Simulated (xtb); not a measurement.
Calculation of the molecule and its ions, with input and output: C2H8SSi (part 1 of 2)

System: C2H8SSi, SMILES CCS[SiH3].
Method: GFN1-xTB (xtb 6.7.1).

The run did not end well. The geometry was optimised with GFN1-xTB.

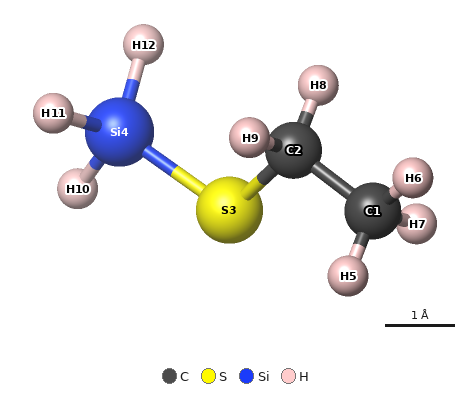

The structure as given in the input (ball-and-stick view, seen at a tilt; atoms are numbered from 1 in the order of the input). Bond lengths as drawn: C–C 1.52 Å, C–H 1.09 Å, C–S 1.84 Å, H–Si 1.45 Å and S–Si 2.07 Å.

**Input file (struc.xyz)**
```
12

C     -0.22648400     2.03609300     0.62645000
C     -0.31197100     0.52058600     0.61229000
S      0.51228300    -0.06094800    -0.92210900
Si     0.44386000    -2.12739000    -1.02358200
H      0.81474900     2.35764200     0.61600400
H     -0.70656000     2.42439900     1.52620600
H     -0.72679600     2.45268000    -0.24751900
H     -1.35361700     0.19701700     0.61796700
H      0.19189900     0.10174100     1.48433200
H      1.12750700    -2.40361400    -2.27140600
H      1.13173900    -2.81048400     0.05992300
H     -0.89659700    -2.68774200    -1.07855800
```

**File xtb.inp**
```
$chrg 0
$spin 0
$end
```

Machine: 1 thread of Intel Xeon @ 2.70GHz, 189 GiB of memory available, shared host.

Launch command:
```bash
xtb struc.xyz --acc 0.001 -I xtb.inp --gfn1 --vipea > run.log 2> xtb.err
```

**Output**
```
* xtb version 6.7.1
   ID    Z sym.   atoms
    1    6 C      1, 2
    2   16 S      3
    3   14 Si     4
    4    1 H      5-12

           -------------------------------------------------
          |                Calculation Setup                |
           -------------------------------------------------

          program call               : xtb struc.xyz --acc 0.001 -I xtb.inp --gfn1 --vipea
          coordinate file            : struc.xyz
          omp threads                :                     1

########################################################################
[WARNING] Please study the warnings concerning your input carefully
-1- prog_main_parseArguments: The use of '--gfn1' is discouraged, please use '--gfn 1' next time
########################################################################

           -------------------------------------------------
          |                 G F N 1 - x T B                 |
           -------------------------------------------------

      * Hamiltonian:
        H0-scaling (s, p, d)           1.850000    2.250000    2.000000
        zeta-weighting                 0.000000
      * Dispersion:
        s8                             2.400000
        a1                             0.630000
        a2                             5.000000
        s9                             0.000000
      * Repulsion:
        kExp                           1.500000
        rExp                           1.000000
      * Coulomb:
        alpha                          2.000000
        third order                    atomic
        anisotropic                    false
      * Halogen bond correction:
        rad-scale                      1.300000
        damping                        0.440000

          ...................................................
          :                      SETUP                      :
          :.................................................:
          :  # basis functions                  44          :
          :  # atomic orbitals                  42          :
          :  # shells                           26          :
          :  # electrons                        26          :
          :  # halogen bonds                     0          :
          :  max. iterations                   250          :
          :  Hamiltonian                  GFN1-xTB          :
          :  restarted?                      false          :
          :  GBSA solvation                  false          :
          :  PC potential                    false          :
          :  electronic temp.          300.0000000     K    :
          :  accuracy                    0.0010000          :
          :  -> integral cutoff          0.5500000E+02      :
          :  -> integral neglect         0.1000000E-10      :
          :  -> SCF convergence          0.1000000E-08 Eh   :
          :  -> wf. convergence          0.2000000E-07 e    :
          :  Broyden damping             0.4000000          :
          :  net charge                          0          :
          :  unpaired electrons                  0          :
          ...................................................

 iter      E             dE          RMSdq      gap      omega  full diag
   1    -14.2469685 -0.142470E+02  0.658E+00    5.33       0.0  T
   2    -14.2864062 -0.394377E-01  0.393E+00    5.60       1.0  T
   3    -14.2813679  0.503823E-02  0.114E+00    5.24       1.0  T
   4    -14.2905470 -0.917901E-02  0.225E-01    5.48       1.0  T
   5    -14.2908213 -0.274331E-03  0.231E-02    5.47       1.3  T
   6    -14.2908230 -0.173142E-05  0.406E-03    5.47       7.1  T
   7    -14.2908230 -0.318602E-07  0.106E-03    5.47      27.2  T
   8    -14.2908230 -0.165246E-08  0.133E-04    5.47     217.7  T
   9    -14.2908230 -0.825544E-10  0.465E-05    5.47     620.4  T
  10    -14.2908230 -0.824585E-11  0.191E-05    5.47    1510.4  T
  11    -14.2908230 -0.269829E-11  0.485E-06    5.47    5951.5  T
  12    -14.2908230 -0.147438E-12  0.457E-07    5.47   63191.3  T
  13    -14.2908230  0.532907E-14  0.620E-08    5.47  100000.0  T
  14    -14.2908230 -0.106581E-13  0.266E-08    5.47  100000.0  T

   *** convergence criteria satisfied after 14 iterations ***

         #    Occupation            Energy/Eh            Energy/eV
      -------------------------------------------------------------
         1        2.0000           -0.8648371             -23.5334
       ...           ...                  ...                  ...
         7        2.0000           -0.5183791             -14.1058
         8        2.0000           -0.5007703             -13.6267
         9        2.0000           -0.4902756             -13.3411
        10        2.0000           -0.4638696             -12.6225
        11        2.0000           -0.4587309             -12.4827
        12        2.0000           -0.4436801             -12.0731
        13        2.0000           -0.4228784             -11.5071 (HOMO)
        14                         -0.2217922              -6.0353 (LUMO)
        15                         -0.1921096              -5.2276
        16                         -0.1556230              -4.2347
        17                         -0.1551422              -4.2216
        18                         -0.1281960              -3.4884
       ...                                ...                  ...
        42                          1.4599729              39.7279
      -------------------------------------------------------------
                  HL-Gap            0.2010862 Eh            5.4718 eV
             Fermi-level           -0.3223353 Eh           -8.7712 eV

 SCC (total)                   0 d,  0 h,  0 min,  0.027 sec
 SCC setup                      ...        0 min,  0.000 sec (  0.842%)
 Dispersion                     ...        0 min,  0.000 sec (  0.241%)
 classical contributions        ...        0 min,  0.000 sec (  0.097%)
 integral evaluation            ...        0 min,  0.006 sec ( 22.659%)
 iterations                     ...        0 min,  0.009 sec ( 31.875%)
 molecular gradient             ...        0 min,  0.012 sec ( 43.289%)
 printout                       ...        0 min,  0.000 sec (  0.927%)

         :::::::::::::::::::::::::::::::::::::::::::::::::::::
         ::                     SUMMARY                     ::
         :::::::::::::::::::::::::::::::::::::::::::::::::::::
         :: total energy             -14.147030733613 Eh    ::
         :: gradient norm              0.000027492437 Eh/a0 ::
         :: HOMO-LUMO gap              5.471834255447 eV    ::
         ::.................................................::
         :: SCC energy               -14.290823047674 Eh    ::
         :: -> electrostatic           0.005526506929 Eh    ::
         :: repulsion energy           0.147912028263 Eh    ::
         :: dispersion energy         -0.004119714202 Eh    ::
         :: halogen bond corr.         0.000000000000 Eh    ::
         :: add. restraining           0.000000000000 Eh    ::
         :: total charge               0.000000000000 e     ::
         :::::::::::::::::::::::::::::::::::::::::::::::::::::

           -------------------------------------------------
          |        vertical delta SCC IP calculation        |
           -------------------------------------------------

 iter      E             dE          RMSdq      gap      omega  full diag
   1    -13.6673021 -0.136673E+02  0.212E+00    5.47       0.0  T
   2    -13.6234775  0.438246E-01  0.282E+00    4.98       1.0  T
   3    -13.7412478 -0.117770E+00  0.645E-01    5.66       1.0  T
   4    -13.7169624  0.242854E-01  0.133E+00    5.48       1.0  T
   5    -13.7478037 -0.308413E-01  0.427E-01    5.57       1.0  T
   6    -13.7490860 -0.128221E-02  0.312E-01    5.61       1.0  T
   7    -13.7486839  0.402028E-03  0.256E-01    5.60       1.0  T
   8    -13.7494910 -0.807097E-03  0.137E-01    5.61       1.0  T
   9    -13.7499639 -0.472834E-03  0.376E-02    5.60       1.0  T
  10    -13.7499770 -0.131867E-04  0.167E-02    5.60       1.7  T
  11    -13.7499814 -0.434127E-05  0.139E-03    5.60      20.7  T
  12    -13.7499813  0.392754E-07  0.167E-03    5.60      17.3  T
  13    -13.7499814 -0.384462E-07  0.833E-04    5.60      34.7  T
  14    -13.7499814 -0.139539E-07  0.110E-04    5.60     262.7  T
  15    -13.7499814  0.178888E-09  0.151E-04    5.60     190.6  T
  16    -13.7499814 -0.493223E-09  0.111E-05    5.60    2600.7  T
  17    -13.7499814 -0.144418E-11  0.217E-06    5.60   13333.2  T
  18    -13.7499814 -0.781597E-13  0.655E-07    5.60   44047.4  T
  19    -13.7499814  0.142109E-13  0.135E-06    5.60   21358.6  T
  20    -13.7499814 -0.355271E-14  0.345E-08    5.60  100000.0  T
  21    -13.7499814 -0.586198E-13  0.906E-09    5.60  100000.0  T
     SCC iter.                  ...        0 min,  0.012 sec
     gradient                   ...        0 min,  0.012 sec
------------------------------------------------------------------------
empirical IP shift (eV):    4.8455
delta SCC IP (eV):    9.8715
------------------------------------------------------------------------
           -------------------------------------------------
          |        vertical delta SCC EA calculation        |
           -------------------------------------------------

 iter      E             dE          RMSdq      gap      omega  full diag
   1    -14.2996554 -0.142997E+02  0.218E+00    1.07       0.0  T
   2    -14.3819205 -0.822651E-01  0.178E+00    0.36       1.0  T
   3    -14.3964856 -0.145651E-01  0.106E+00    0.51       1.0  T
   4    -14.3982572 -0.177159E-02  0.102E+00    0.29       1.0  T
   5    -14.4010269 -0.276969E-02  0.531E-01    0.28       1.0  T
   6    -14.4013956 -0.368700E-03  0.332E-01    0.27       1.0  T
   7    -14.4017779 -0.382284E-03  0.139E-01    0.27       1.0  T
   8    -14.4019069 -0.129018E-03  0.613E-02    0.26       1.0  T
   9    -14.4019582 -0.513209E-04  0.413E-02    0.26       1.0  T
  10    -14.4020195 -0.612793E-04  0.562E-02    0.25       1.0  T
  11    -14.4019301  0.893738E-04  0.490E-02    0.26       1.0  T
  12    -14.4016166  0.313529E-03  0.207E-01    0.27       1.0  T
  13    -14.4018436 -0.226978E-03  0.923E-02    0.27       1.0  T
  14    -14.4019600 -0.116404E-03  0.470E-02    0.26       1.0  T
  15    -14.4019880 -0.280744E-04  0.500E-02    0.26       1.0  T
  16    -14.4020285 -0.404726E-04  0.603E-02    0.25       1.0  T
  17    -14.4020371 -0.860431E-05  0.628E-02    0.25       1.0  T
  18    -14.4020187  0.184034E-04  0.576E-02    0.25       1.0  T
  19    -14.4019865  0.322080E-04  0.500E-02    0.26       1.0  T
  20    -14.4019397  0.467955E-04  0.490E-02    0.26       1.0  T
  21    -14.4019292  0.105005E-04  0.514E-02    0.26       1.0  T
  22    -14.4019380 -0.876267E-05  0.494E-02    0.26       1.0  T
  23    -14.4019694 -0.314558E-04  0.478E-02    0.26       1.0  T
  24    -14.4022788 -0.309361E-03  0.128E-01    0.24       1.0  T
  25    -14.4909520 -0.886732E-01  0.158E+00    0.37       1.0  T
  26   -109.5540883 -0.950631E+02  0.268E+01    0.65       1.0  T
  27   -219.6432568 -0.110089E+03  0.314E+01    1.11       1.0  T
  28   -218.4396144  0.120364E+01  0.314E+01    1.25       1.0  T
  29   -210.0366278  0.840299E+01  0.349E+01    0.18       1.0  T
  30   -209.2668017  0.769826E+00  0.403E+01    0.21       1.0  T
  31   -208.1320124  0.113479E+01  0.314E+01    1.64       1.0  T
  32   -208.0713001  0.607124E-01  0.155E+02   45.18       1.0  T
  33   -208.0899780 -0.186779E-01  0.971E+02 1641.64       1.0  T
  34   -219.1805720 -0.110906E+02  0.155E+02   17.54       1.0  T
  35   -208.0770223  0.111035E+02  0.971E+02 1765.30       1.0  T
  36   -208.0949051 -0.178828E-01  0.159E+03 4469.23       1.0  T
  37   -208.0751530  0.197521E-01  0.252E+0312201.11       1.0  T
  38   -208.0849358 -0.978286E-02  0.257E+02  198.00       1.0  T
  39   -208.0864848 -0.154901E-02  0.314E+0317645.68       1.0  T
  40   -208.0796601  0.682476E-02  0.276E+0314409.49       1.0  T
  41   -208.0887997 -0.913960E-02  0.325E+0318501.74       1.0  T
  42   -208.0588319  0.299678E-01  0.975E+02 2015.20       1.0  T
  43   -208.0917358 -0.329040E-01  0.233E+03 9477.45       1.0  T
  44   -204.0593334  0.403240E+01  0.168E+02    0.94       1.0  T
  45   -208.0759615 -0.401663E+01  0.809E+02 1199.06       1.0  T
  46   -208.1211958 -0.452343E-01  0.512E+02  418.23       1.0  T
  47   -208.1199969  0.119889E-02  0.163E+02   38.23       1.0  T
  48   -208.0438800  0.761169E-01  0.243E+02  111.50       1.0  T
  49   -219.6453909 -0.116015E+02  0.717E+01    0.16       1.0  T
  50   -207.9407758  0.117046E+02  0.207E+02   84.54       1.0  T
```

The xtb run behind this (12 atoms in its input) lasted 0.59 s of wall time on one thread of Intel Xeon at 2.7 GHz. The machine was shared with other jobs, which can slow a run.
